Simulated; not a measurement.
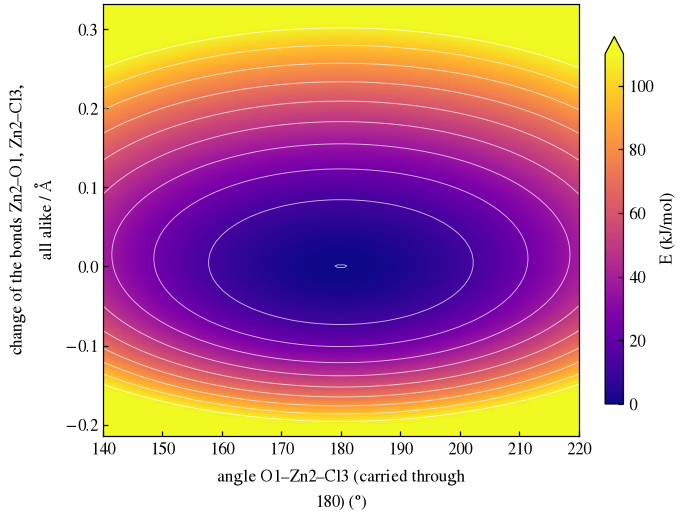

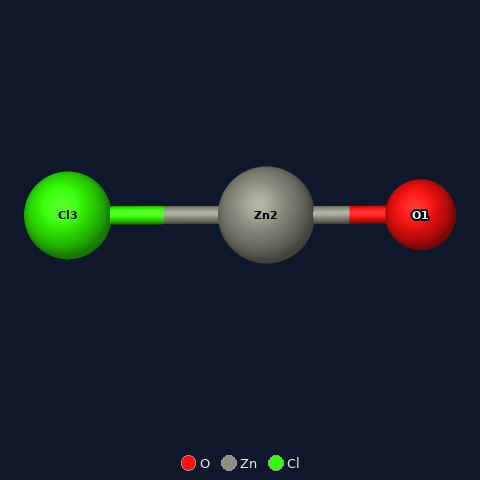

Energy landscape of ClOZn, SMILES [O-][Zn][Cl], charge −1. 
- Coordinates scanned: (1) angle O1–Zn2–Cl3 (carried through 180); (2) change of the bonds Zn2–O1, Zn2–Cl3, all alike.
- Nothing is relaxed (all other coordinates rigid).
- The scan uses an 11 × 11 grid; 66 points were computed and 55 follow by symmetry.
- Points are written as (first, second).
- Energies: kJ/mol, counted from the lowest grid point.
- These are results of an electronic-structure code, RKS r2SCAN0-D4/def2-SVPD, not measurements.

Drawn: a smooth colour map with a few white contour lines, one colour for all values above the top of the scale. Between grid points the surface is interpolated. The second picture is the structure at the lowest point.

Describe this landscape.

Answer. The lowest grid point is at (180°, 0.004 Å). It is the only kind of minimum in the scanned range. The highest grid point, (140°, −0.215 Å), lies 193 kJ/mol above the lowest. Round the minimum the two coordinates are nearly uncoupled.

Grid values (kJ/mol):

```csv
"second ↓, first →",140,148,156,164,172,180,188,196,204,212,220
0.332,149,140,133,128,126,125,126,128,133,140,149
0.277,121,111,104,99,95,94,95,99,104,111,121
0.223,95,85,77,71,68,67,68,71,77,85,95
0.168,72,61,52,46,43,41,43,46,52,61,72
0.113,54,41,32,26,22,20,22,26,32,41,54
0.059,42,29,19,12,8,6,8,12,19,29,42
0.004,39,25,14,6,2,0,2,6,14,25,39
−0.051,48,33,21,12,7,6,7,12,21,33,48
−0.105,73,56,43,33,28,26,28,33,43,56,73
−0.160,119,100,86,75,69,67,69,75,86,100,119
−0.215,193,172,156,144,137,135,137,144,156,172,193
```

The input of one point:

```yaml
crystal:
  periodic: [false, false, false]
  atoms:
    - { symbol: O, position_ang: [-0.15847, 1.864002, 0.119258] }
    - { symbol: Zn, position_ang: [-0.013901, 0.163456, 0.010456] }
    - { symbol: Cl, position_ang: [0.172371, -2.027456, -0.129729] }
total_charge: -1
basis:
  gaussian: { orbitals: def2-SVPD }
hamiltonian:
  xc: { name: r2SCAN0 }
  dispersion: d4
output:
  forces: true
```

Each point was launched as `dft run input.yaml --threads 1 --pin off --max-ram 2560MiB --backend cpu --events-out ev --progress --plain --runs-dir out`. Time for the 66 points that were run: 7.8 min on 1 thread of Intel(R) Xeon(R) Platinum 8259CL CPU @ 2.50GHz (Skylake/Cascade Lake), with other jobs on the host.
